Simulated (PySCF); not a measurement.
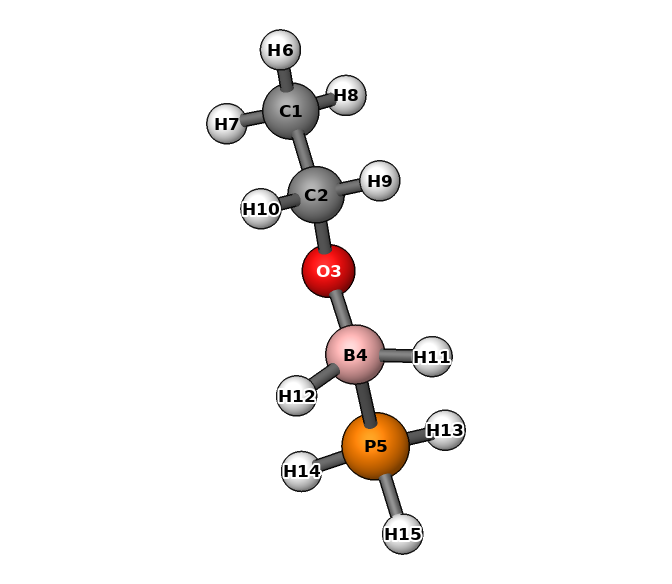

Computed geometry: PBE0-D3(BJ)/def2-SVP optimisation. No frequency run is at hand to confirm it as a minimum. Level of theory: GIAO CAM-B3LYP/pcSseg-1 NMR shielding, non-relativistic, gas phase (PySCF 2.14.0). Principal shieldings σ11 ≤ σ22 ≤ σ33, span Ω = σ33 − σ11, skew κ = 3(σiso − σ22)/Ω.

Give the shielding tensors of the P atoms.

| atom | σ11 | σ22 | σ33 | σiso | Ω | κ |
| --- | --- | --- | --- | --- | --- | --- |
| P5 | 425.1 | 460.7 | 507.9 | 464.6 | 82.8 | 0.14 |

Shieldings and span in ppm.

The CAM-B3LYP/pcSseg-1 NMR shielding run behind this (15 atoms in its input) needed 18 s of wall time on one thread of Arm Neoverse V1, with a peak memory of 0.76 GiB. The host was shared with other jobs, which can slow a run.
